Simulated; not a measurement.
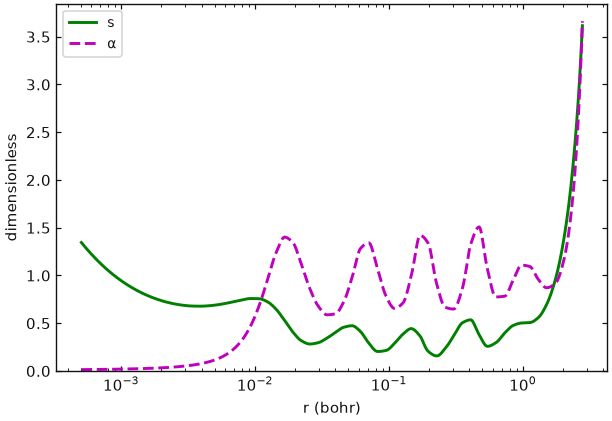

Es⁴⁺ (Z = 99, 95 electrons); electrons: [Rn] 5f9 (high spin). Computed with the in-house radial solver: scalar-relativistic Kohn-Sham, RPBE, spin-polarised, spherical densities, finite nucleus.

```
Z 99
configuration [Rn] 5f9
relativity scalar-relativistic
functional rpbe,pbe
spin polarised
nucleus finite rms 5.8505 fm
c 137.035999084
```

The run was one of a batch (task.json lists them), launched with:
```bash
python run_ks.py task.json out
```

The plot shows the reduced density gradient s and the kinetic indicator α = (τ − τW)/τunif, the ingredients of GGAs and meta-GGAs.

Q: What does the plot show?

Answer: s starts near 1.35 at the inner end, has maxima between the shells at r = 0.0093 bohr (0.76), 0.053 bohr (0.47), 0.15 bohr (0.44) and 0.41 bohr (0.54), and grows in the tail, to 3.6 at 2.8 bohr. α peaks at r = 0.017 bohr (1.4), 0.071 bohr (1.3), 0.17 bohr (1.4), 0.47 bohr (1.5) and 0.98 bohr (1.1), where shells overlap, and is small where one s orbital dominates. In the tail α rises again, to 3.7 at the end, as it does where the highest occupied level has l > 0.

Timing: the run behind this took 0.32 s (wall time) on one thread of Intel Xeon Platinum 8559C. The host was shared with other jobs, which can slow a run.
